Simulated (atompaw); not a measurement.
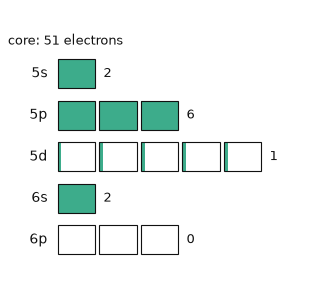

Fig. 1: The valence shells of the reference configuration: a box for each of the 2l + 1 orbitals, shaded by the share of the shell that is filled, with the electron count at the right.

**Run report: Sm, pseudopotential generation**

Samarium (Sm, Z = 62), core [Kr] 4d10 4f5, reference valence 5s2 5p6 5d1 6s2 6p0, valence charge 11. Computed at this level: PAW (atompaw) potential, LDA (PW92), scalar-relativistic, made with atompaw 4.2.0.5.

## Input file
```
Sm 62
LDA-PW scalarrelativistic loggrid 2001 logderivrange -5 5 251
6 6 5 4 0 0
6 1 0
5 2 1
4 3 5
0 0 0
c
c
c
c
v
v
c
c
c
v
v
c
c
v
c
2
3.00 2.15 2.95 2.50
n
n
y
0.55
n
custom polynom gramschmidtortho besselshape
bessel
2.25
2.50
2.35
3.00
3.00
3.00
```

The lines that ask for output files, and the closing END, are left off the end of the input.

Run as:
```bash
atompaw < Sm.input > Sm.log
```

## The program's output
```
 Completed calculations for Sm (AE)

 Exchange-correlation type: LDA, Perdew-Wang correlation

 Radial integration grid is logarithmic
 r0 =   1.0892634E-04 h =   6.7534333E-03   n =      2001 rmax =   8.0000000E+01

 Scalar relativistic calculation

 AEatom converged in  38 iterations
   nz     =  62.00
   delta  =       2.779388531320E-17

 All Electron Orbital energies:
  n  l      occupancy      energy
  1  0      2.0000000E+00 -3.4280560E+03
  2  0      2.0000000E+00 -5.6067345E+02
  3  0      2.0000000E+00 -1.2324839E+02
  4  0      2.0000000E+00 -2.4863543E+01
  5  0      2.0000000E+00 -3.4432410E+00
  6  0      2.0000000E+00 -3.0406355E-01
  2  1      6.0000000E+00 -5.0040917E+02
  3  1      6.0000000E+00 -1.0440986E+02
  4  1      6.0000000E+00 -1.8657778E+01
  5  1      6.0000000E+00 -1.9174866E+00
  6  1      0.0000000E+00 -1.0267023E-01
  3  2      1.0000000E+01 -7.8843645E+01
  4  2      1.0000000E+01 -9.9466428E+00
  5  2      1.0000000E+00 -2.1231761E-01
  4  3      5.0000000E+00 -6.0074686E-01

 Total energy
   Total                    :   -20839.77513248483228

 ---
 Completed calculations for Sm (SC)

 Exchange-correlation type: LDA, Perdew-Wang correlation

 Radial integration grid is logarithmic
 r0 =   1.0892634E-04 h =   6.7534333E-03   n =      2001 rmax =   8.0000000E+01

 Scalar relativistic calculation

 SCatom converged in   4 iterations
   nz     =  62.00
   delta  =       2.566465364065E-16

 Valence Electron Orbital energies:
  n  l      occupancy      energy
   5  0      2.0000000E+00 -3.4432410E+00
   6  0      2.0000000E+00 -3.0406355E-01
   5  1      6.0000000E+00 -1.9174866E+00
   6  1      0.0000000E+00 -1.0267023E-01
   5  2      1.0000000E+00 -2.1231761E-01

 Total energy
   Total                    :   -20839.77513249238837
   Valence                  :     -512.85129097439881

 PAW parameters:
       lmax =            2
         rc =    3.0036347465589861
        irc =         1515
   rc_shape =    2.1573717099735883
    rc_vloc =    2.9633363465455096
    rc_core =    2.5029578784114674
   Vloc: truncated form - Vps(r)=A.sin(qr)/r for r<rc
   Projector type: polynomial pseudization + Gram-Schmidt ortho.
   Bessel compensation charge shape zeroed at   2.1574E+00

 Number of basis functions     6
 No.   n  nodes  l      Energy         Cp coeff         Occ
  1    5    4    0   -0.3443241E+01  0.1000000E+01  0.2000000E+01
  2    6    5    0   -0.3040636E+00  0.2412517E+00  0.2000000E+01
  3    5    3    1   -0.1917487E+01  0.1000000E+01  0.6000000E+01
  4    6    4    1   -0.1026702E+00 -0.1753824E+01  0.0000000E+00
  5    5    2    2   -0.2123176E+00  0.1000000E+01  0.1000000E+01
  6  999    3    2    0.5500000E+00 -0.3324387E-02  0.0000000E+00

 Eigenvalues of overlap operator (in the basis of projectors):
    1        3.23798069E-03
    2        4.65231530E-01
    3        7.50575115E-01
    4        1.91352981E+00
    5        5.46105025E+00
    6        7.23873043E+02

 Orbital leakage outside PAW augmentation regions
   orb  is_core?  %out_of_sphere
   1 0    T           0.00
   2 0    T           0.00
   3 0    T           0.00
   4 0    T           0.00
   5 0    F           0.41
   6 0    F          77.18
   2 1    T           0.00
   3 1    T           0.00
   4 1    T           0.00
   5 1    F           2.29
   6 1    F          93.49
   3 2    T           0.00
   4 2    T           0.00
   5 2    F          36.70
   4 3    T           0.61

 Summary of PAW energies
   Total valence energy     :   -512.85128979580554
   Smooth energy            :     64.79162316682205
   One center               :   -577.64291296262763
   Smooth kinetic           :     18.84091249921224
   Vloc energy              :     34.61421686253152
   Smooth exch-corr         :    -10.64243867589498
   One-center xc            :   -444.69318210832824
```

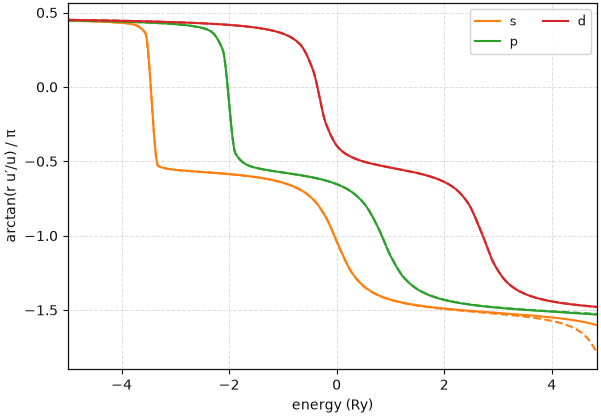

Fig. 2: Unwrapped phase arctan(r u′/u) in units of π against energy, all-electron (solid) and pseudo (dashed); the pseudo phase is matched to the all-electron one at the reference energy. Here u = r R(r). A near-vertical step is a level narrower than the spacing of the points behind the curves.

- First channel to depart above its reference energy: the s channel: its phase error passes 0.05 rad 4.0 Ry above its reference energy, while p stays within 0.05 rad to the top of the range.
- Range over which the phases agree within 0.05 rad: s: up to about 3.7 Ry; p: over the whole range drawn; d: over the whole range drawn.
- Ghost states: the plot shows none: the two phases stay within 0.59 rad of each other in all channels drawn. The separate test gives: no ghost state below the valence levels in the s, p, d, f channels.

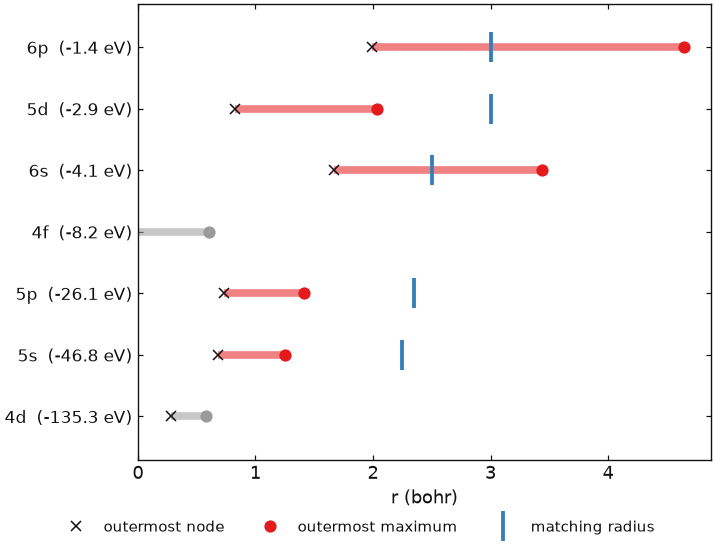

Fig. 3: Outer shells of the all-electron reference atom: each bar runs from the outermost node (or the nucleus) to the outermost maximum of u(r); the tick is the radius chosen for the pseudo-wave. Shells without a tick have no pseudo-wave of their own. Levels, nodes and maxima are from ld1.x, scalar-relativistic.

- Radii against the shells: 5s: 2.25 bohr, outside the maximum; 5p: 2.35 bohr, outside the maximum; 6s: 2.50 bohr, between node and maximum; 5d: 3.00 bohr, outside the maximum; 6p: 3.00 bohr, between node and maximum.

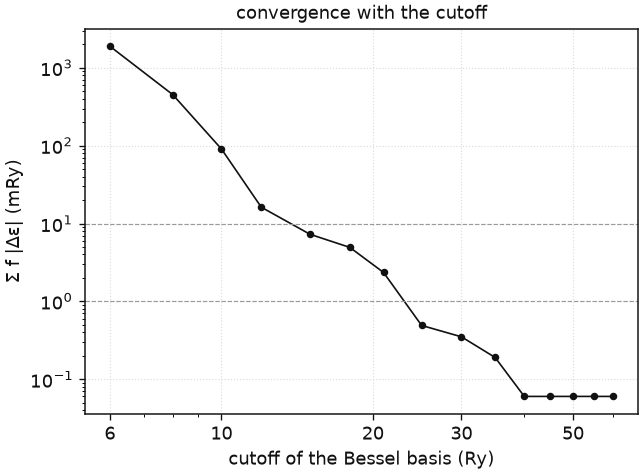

Fig. 4: The pseudo-atom Hamiltonian at the reference potential is diagonalised in spherical Bessel functions (20 bohr box) up to the cutoff. Curve: occupation-weighted sum of the valence levels' distances from their values at 400 Ry.

- Cutoffs for 10 and 1 mRy in the occupation-weighted sum of levels: 15 Ry and 25 Ry, on the ladder of cutoffs that was run.
- Error at 25 Ry: about 0.49 mRy.

## Results in brief

- outcome: generated
- cutoffs needed: 15 Ry and 25 Ry (the cutoffs, on a coarse ladder, from which the occupation-weighted sum of valence levels, in a spherical-Bessel basis at the reference potential, stays within 10 and 1 mRy of its value at 400 Ry); ghost states and empty shells don't enter this sum
- ghost test: no ghost state below the valence levels in the s, p, d, f channels (spherical-Bessel basis up to 400 Ry, 20 bohr box)
- lowest eigenvalue of the overlap operator S in a Bessel basis (separate test): 0.61 (p channel)
- overlap eigenvalues printed by atompaw (projector basis): 0.00324, 0.465, 0.751, 1.91, 5.46, 724
- share of each valence orbital outside the PAW sphere: 5s 0 %, 6s 77 %, 5p 2 %, 6p 93 %, 5d 37 %
- range over which the phases arctan(r u′/u) at the test radius agree within 0.05 rad (a looser test near the poles than one of phase shifts): s: up to about 3.7 Ry; p: over the whole range computed; d: over the whole range computed
- valence energy, all-electron and PAW: −512.8513 and −512.8513 Ry
- hardware: 1 CPU thread, shared host
- wall time: 25 s

## Notes

The open f shell is frozen into the core, so the potential fits one valence alone and carries no f magnetism.
